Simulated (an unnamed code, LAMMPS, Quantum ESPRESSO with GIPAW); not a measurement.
# 17O and 39K NMR of a model of germanate glass, part 3 of 3

LAMMPS, the unnamed code and Quantum ESPRESSO with GIPAW; PBEsol.

So far. Step 3 (Electric field gradients): The largest coupling is 37.2 MHz, on Ge3 (Ge[5]).

## 5. Magnetic response

Level of this step: DFT, PBEsol, plane-wave PAW (pslibrary 1.0.0 recipes), scalar-relativistic, GIPAW shieldings (Quantum ESPRESSO with GIPAW).

A weak, long-wave magnetic field induces currents, and the field that they make at each nucleus is its shielding.

Input file nmr.in:

```
&inputgipaw
  job = 'nmr'
  prefix = 'x'
  tmp_dir = './tmp/'
  restart_mode = 'from_scratch'
  verbosity = 'low'
  q_gipaw = 0.01
  spline_ps = .true.
  conv_threshold = 1.0d-12
  use_nmr_macroscopic_shape = .false.
  pawproj(1) = .true.
  pawproj(2) = .true.
  pawproj(3) = .true.
/
```

Launch:

```console
> mpirun -np 4 gipaw.x -in nmr.in > nmr.out
```

Output:

```text
[banner, memory and clock lines left out]
[a note of our patched build left out]

     Parallelizing q-star over 1 images

     IMPORTANT: XC functional enforced from input :
     Exchange-correlation= PBESOL
                           (   1   4  10   8   0   0   0)
     Any further DFT definition will be discarded
     Please, verify this is what you really want

     Check: negative core charge=   -0.000003
[...]
projs nearly linearly dependent: l=0  n1,n2= 1, 2  s=  0.99583929
[...]
alpha_pv=     54.8530 eV

     spline_ps is .false., expect some extrapolation errors

     q-space interpolation up to    60.00 Rydberg

     GIPAW job: nmr
     NMR macroscopic correction: no
[...]
Computing the magnetic susceptibility     isolve=0    ethr=  0.1000E-11
     Starting from scratch
     k-point #    1 of     4      pool #  1
[...]
End of magnetic susceptibility calculation

     f-sum rule (1st term):
          -146.2134         -0.0003         -0.0015
            -0.0004       -146.1879         -0.0035
            -0.0029         -0.0018       -146.1902

     f-sum rule (2nd term):
            -2.6511         -0.0017         -0.0020
            -0.0011         -2.6640         -0.0090
            -0.0019         -0.0095         -2.6623

     f-sum rule (should be  -148.9163):
          -148.8646         -0.0020         -0.0035
            -0.0015       -148.8519         -0.0125
            -0.0048         -0.0113       -148.8525

[... susceptibilities left out ...]
     Contributions to the NMR chemical shifts: -------------------------------

     Macroscopic shape contribution in ppm:                    0.00
             0.0000          0.0000          0.0000
             0.0000          0.0000          0.0000
             0.0000          0.0000          0.0000

     Core contribution in ppm:

     Atom  1  Ge  pos: (  0.210122  0.334837  0.888258)  core sigma:        2450.56
     Atom  2  Ge  pos: (  0.542084  0.521120  0.235891)  core sigma:        2450.56
     Atom  3  Ge  pos: (  0.919424  0.055889  0.622387)  core sigma:        2450.56
     Atom  4  Ge  pos: (  0.860520  0.244495  0.038451)  core sigma:        2450.56
     Atom  5  Ge  pos: (  0.610091  0.338997  0.641865)  core sigma:        2450.56
     Atom  6  Ge  pos: (  0.905170  0.659716  0.789455)  core sigma:        2450.56
     Atom  7  Ge  pos: (  0.803000  0.875216  0.181818)  core sigma:        2450.56
     Atom  8  K   pos: (  0.097827  0.527499  0.397157)  core sigma:        1192.38
     Atom  9  K   pos: (  0.346355  0.038879  0.348921)  core sigma:        1192.38
     Atom 10  O   pos: (  0.766722  0.417508  0.193310)  core sigma:         270.50
     Atom 11  O   pos: (  0.722517  0.569847  0.645348)  core sigma:         270.50
     Atom 12  O   pos: (  0.344897  0.537127  0.090433)  core sigma:         270.50
     Atom 13  O   pos: (  0.922041  0.715449  0.031260)  core sigma:         270.50
     Atom 14  O   pos: (  0.914553  0.902754  0.742246)  core sigma:         270.50
[...]
Atom 24  O   pos: (  0.135254  0.188010  0.673642)  core sigma:         270.50

     Bare contribution in ppm:

     Atom  1  Ge  pos: (  0.210122  0.334837  0.888258)  bare sigma:          26.06
[...]
Atom  2  Ge  pos: (  0.542084  0.521120  0.235891)  bare sigma:          26.59
[...]
Atom  3  Ge  pos: (  0.919424  0.055889  0.622387)  bare sigma:          26.60
[...]
Atom  4  Ge  pos: (  0.860520  0.244495  0.038451)  bare sigma:          26.25
[...]
Atom  5  Ge  pos: (  0.610091  0.338997  0.641865)  bare sigma:          26.58
[...]
Atom  6  Ge  pos: (  0.905170  0.659716  0.789455)  bare sigma:          26.62
[...]
Atom  7  Ge  pos: (  0.803000  0.875216  0.181818)  bare sigma:          26.37
[...]
Total NMR chemical shifts in ppm: ---------------------------------------
     (adopting the Simpson convention for anisotropy and asymmetry)-----------

     Atom  1  Ge  pos: (  0.210122  0.334837  0.888258)  Total sigma:        1445.66
[...]
Ge      1    anisotropy:   -204.79    eta:    0.4741
[...]
Atom  2  Ge  pos: (  0.542084  0.521120  0.235891)  Total sigma:        1319.76
[...]
Ge      2    anisotropy:    142.77    eta:    0.4661
[...]
Atom  3  Ge  pos: (  0.919424  0.055889  0.622387)  Total sigma:        1405.16
[...]
Ge      3    anisotropy:   -388.03    eta:    0.2982
[...]
Atom  4  Ge  pos: (  0.860520  0.244495  0.038451)  Total sigma:        1327.28
[...]
Ge      4    anisotropy:     93.87    eta:    0.1246
[...]
Atom  5  Ge  pos: (  0.610091  0.338997  0.641865)  Total sigma:        1428.55
[...]
Ge      5    anisotropy:   -328.50    eta:    0.4529
[...]
Atom  6  Ge  pos: (  0.905170  0.659716  0.789455)  Total sigma:        1328.61
[...]
Ge      6    anisotropy:    -71.92    eta:    0.9850
[...]
Atom  7  Ge  pos: (  0.803000  0.875216  0.181818)  Total sigma:        1296.09
[...]
Ge      7    anisotropy:    -95.70    eta:    0.9216
[...]
Atom  8  K   pos: (  0.097827  0.527499  0.397157)  Total sigma:        1164.08
[...]
K       8    anisotropy:    -34.46    eta:    0.2347
[...]
Atom  9  K   pos: (  0.346355  0.038879  0.348921)  Total sigma:        1204.97
[...]
K       9    anisotropy:    -33.76    eta:    0.6988
[...]
Atom 10  O   pos: (  0.766722  0.417508  0.193310)  Total sigma:         136.82
[...]
O      10    anisotropy:    -62.30    eta:    0.3015
[...]
Atom 11  O   pos: (  0.722517  0.569847  0.645348)  Total sigma:         127.84
[...]
O      11    anisotropy:   -124.27    eta:    0.6648
[...]
Atom 12  O   pos: (  0.344897  0.537127  0.090433)  Total sigma:          84.24
[...]
O      12    anisotropy:     89.91    eta:    0.8492
[...]
Atom 13  O   pos: (  0.922041  0.715449  0.031260)  Total sigma:         157.23
[...]
O      13    anisotropy:     45.47    eta:    0.7573
[...]
Atom 14  O   pos: (  0.914553  0.902754  0.742246)  Total sigma:         155.72
[...]
O      14    anisotropy:    -86.24    eta:    0.3446
[...]
Atom 15  O   pos: (  0.121130  0.550470  0.778963)  Total sigma:         124.60
[...]
O      15    anisotropy:    -73.16    eta:    0.5242
[...]
Atom 16  O   pos: (  0.726444  0.045192  0.106640)  Total sigma:         136.32
[...]
O      16    anisotropy:    -35.91    eta:    0.9640
[...]
Atom 17  O   pos: (  0.450713  0.281829  0.826063)  Total sigma:         116.79
[...]
O      17    anisotropy:   -145.41    eta:    0.5896
[...]
Atom 18  O   pos: (  0.707603  0.139958  0.505612)  Total sigma:          55.04
[...]
O      18    anisotropy:   -251.05    eta:    0.1306
[...]
Atom 19  O   pos: (  0.113083  0.262958  0.079217)  Total sigma:          95.03
[...]
O      19    anisotropy:   -127.75    eta:    0.3256
[...]
Atom 20  O   pos: (  0.453579  0.411982  0.444549)  Total sigma:         120.96
[...]
O      20    anisotropy:     58.57    eta:    0.1879
[...]
Atom 21  O   pos: (  0.598059  0.766304  0.274332)  Total sigma:         160.30
[...]
O      21    anisotropy:    -50.13    eta:    0.7253
[...]
Atom 22  O   pos: (  0.808471  0.249118  0.809338)  Total sigma:          35.96
[...]
O      22    anisotropy:   -118.74    eta:    0.7713
[...]
Atom 23  O   pos: (  0.977179  0.925043  0.353151)  Total sigma:         129.57
[...]
O      23    anisotropy:    -69.78    eta:    0.3179
[...]
Atom 24  O   pos: (  0.135254  0.188010  0.673642)  Total sigma:          71.83
[...]
O      24    anisotropy:    122.86    eta:    0.9834
[...]
```

This build of gipaw.x prints that it isn't audited and that its numbers are no references by themselves.

The f-sum rule, a check on cutoff and mesh, is missed by at most 0.064 electrons on its diagonal, or 0.003 an atom.

## 6. Sites, surroundings and shifts

A spectrum shows classes of sites and no single atoms, so each atom is labelled by its neighbours.

The shieldings hold no macroscopic shape term. Neighbours count within bond cut-offs, each next neighbour once, also across a shared edge; Qn counts bridges to any network cation, and angles are those at anions between two network cations; modifiers count anions within a fixed reach (Li 2.6, Na and Ca 3.0, Sr 3.2, Ba 3.4, K 3.45 Å to O), and bonds to H stay out of an anion's mean; (×n) marks like atoms. Qn is a tetrahedron with n bridging anions; a number in brackets is a coordination number. C_Q is for 17O, 39K and 73Ge.

```tsv
atom	surroundings	further	mean bond (Å)	bridge angle (°)	σ_iso (ppm)	span (ppm)	C_Q (MHz)	η_Q
Ge1	Ge[5]	next 5 Ge	1.873	129	1446	237	-16.08	0.51
Ge2	Ge[4]	next 4 Ge	1.769	129	1320	165	-28.7	0.77
Ge3	Ge[5]	next 5 Ge (an anion bridges three) (a shared edge)	1.854	124	1405	427	-37.2	0.83
Ge4	Ge[4]	next 5 Ge (an anion bridges three)	1.762	127	1327	98	29.5	0.09
Ge5	Ge[5]	next 5 Ge (an anion bridges three) (a shared edge)	1.841	125	1429	378	-13.46	0.67
Ge6	Ge[4]	next 4 Ge	1.757	133	1329	96	-22.0	0.30
Ge7	Ge[4]	next 4 Ge	1.761	124	1296	125	-14.40	0.69
K8	K[9]	-	2.910	-	1164.1	37.2	3.61	0.74
K9	K[7]	-	2.905	-	1205.0	41.6	2.08	0.98
O10	bridging Ge-O-Ge	near 1 K	1.770	136	136.8	68.6	-8.40	0.69
O11	bridging Ge-O-Ge	near 1 K	1.787	131	127.8	151.8	-7.77	0.34
O12	bridging Ge-O-Ge	near 1 K	1.827	136	84.2	115.4	-8.18	0.59
O13	bridging Ge-O-Ge	near 1 K	1.763	128	157.2	56.9	-7.56	0.59
O14	bridging Ge-O-Ge	-	1.761	145	155.7	96.1	-8.48	0.36
O15	bridging Ge-O-Ge	near 1 K	1.787	128	124.6	85.9	-7.83	0.87
O16	bridging Ge-O-Ge	near 1 K	1.760	125	136.3	47.5	7.55	0.97
O17	bridging Ge-O-Ge	-	1.780	137	116.8	174.0	-8.34	0.55
O18	bridging Ge-O-Ge	near 1 K	1.822	109	55.0	262.0	-6.24	0.73
O19	bridging Ge-O-Ge	near 2 K	1.852	119	95.0	141.6	-8.00	0.71
O20	bridging Ge-O-Ge	near 2 K	1.814	122	121.0	62.2	-6.92	0.62
O21	bridging Ge-O-Ge	near 1 K	1.780	123	160.3	62.3	-7.40	0.75
O22	O on 3 (GeGeGe)	-	1.910	-	36.0	149.3	-5.50	0.89
O23	bridging Ge-O-Ge	near 2 K	1.816	119	129.6	77.2	-6.37	0.65
O24	bridging Ge-O-Ge	near 2 K	1.836	124	71.8	163.1	-7.13	0.70
```

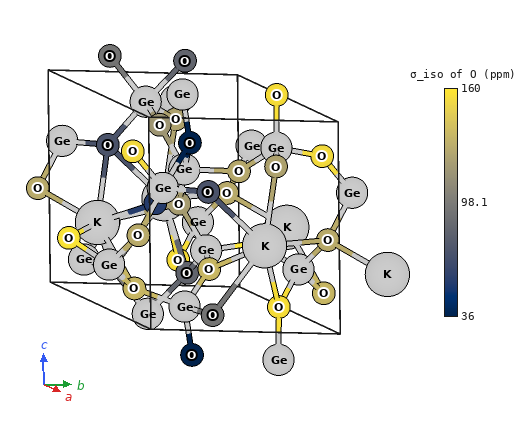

The O atoms coloured by σ_iso. Some periodic images of atoms are drawn too.

Gathered by surroundings (P_Q = |C_Q| (1 + η²/3)^½):

```tsv
nucleus	surroundings	atoms	scale	mean (ppm)	range (ppm)	mean P_Q (MHz)
17O	O on 3 (GeGeGe)	1	σ_iso	36.0	-	6.19
17O	bridging Ge-O-Ge	14	σ_iso	119.4	55.0 to 160.3	8.12
39K	K[9]	1	σ_iso	1164.1	-	3.93
39K	K[7]	1	σ_iso	1205.0	-	2.40
73Ge	Ge[4]	4	σ_iso	1318	1296 to 1329	24.71
73Ge	Ge[5]	3	σ_iso	1426	1405 to 1446	24.14
```

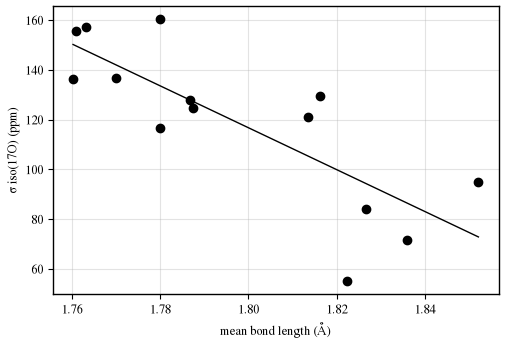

σ_iso of the bridging Ge-O-Ge sites against their mean bond length, with a straight-line fit.

## 7. Results

| Quantity | Value |
| --- | --- |
| non-bridging anions per network cation | 0.00 |
| 17O, O on 3 (GeGeGe) | 1 atom, mean σ_iso 36.0 ppm, mean P_Q 6.19 MHz |
| 17O, bridging Ge-O-Ge | 14 atoms, mean σ_iso 119.4 ppm, mean P_Q 8.12 MHz |
| 39K, K with 9 neighbours | 1 atom, mean σ_iso 1164.1 ppm, mean P_Q 3.93 MHz |
| 39K, K with 7 neighbours | 1 atom, mean σ_iso 1205.0 ppm, mean P_Q 2.40 MHz |
| 73Ge, Ge with 4 neighbours | 4 atoms, mean σ_iso 1318 ppm, mean P_Q 24.71 MHz |
| 73Ge, Ge with 5 neighbours | 3 atoms, mean σ_iso 1426 ppm, mean P_Q 24.14 MHz |

The 24 atoms fall into 6 classes of surroundings; 17O covers σ_iso 36.0 to 160.3 ppm over O on 3 (GeGeGe) and bridging Ge-O-Ge. Higher coordination shields Ge: the mean shift (read from the shieldings) drops by 109 ppm for each further neighbour. Over the 14 sites of class bridging Ge-O-Ge, σ_iso falls with the mean bond length, by 8.4 ppm for each 0.01 Å (correlation -0.80). The cell shrank by 14.9 % in volume. A cell this small, quenched at 20 K/ps, samples local units but gives no reliable shares of them. Strain and the lack of motion tend to raise the couplings of tetrahedral and modifier sites above measured ones. In tests on four oxide crystals this set-up gave field gradients 4 to 9 % above those of a second PAW code at oxygen, and 6 % below at Al in corundum. The k mesh (2×2×2, shifted) is coarse and was not converged for this cell.

[Banner, clock, file and message-heading lines were taken out of the pw.x and gipaw.x logs.]

[Logs are printed without paths, hosts, clocks, repeated set-up lines and the standing remarks that a program may print on its own settings, such as how far it seeks lower states.]

[Hosts, paths, dates, database ids (printed as entryN), source tags and the programs' standing remarks are cut or masked in the printed files.]

[Where a shifted k mesh is named, it is that of the shielding runs; field gradients and relaxations by the unnamed code can have run on the unshifted mesh.]

[This study's Quantum ESPRESSO runs used a patched development version (8.0dev).]
